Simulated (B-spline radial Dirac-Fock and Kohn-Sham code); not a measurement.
Berkelium (Z = 97). The calculation used a Dirac–Hartree–Slater potential of the neutral atom, no hole, surface-current nucleus (a B-spline radial atomic code).

Before looking at the plot, say what to expect. Its caption: Total internal conversion coefficients against transition energy, at the marked points and joined by straight lines (also across edges). The total sums all shells and leaves out internal pair formation.

E3 goes from 4.14 × 10⁶ at 18.6 keV to 0.00789 at 2090 keV; M4 goes from 5.86 × 10⁹ at 18.6 keV to 0.0459 at 2090 keV; E5 goes from 1.11 × 10¹¹ at 18.6 keV to 0.0225 at 2090 keV.

Here it is:

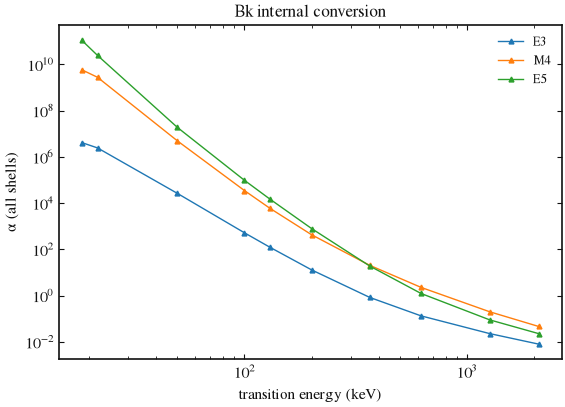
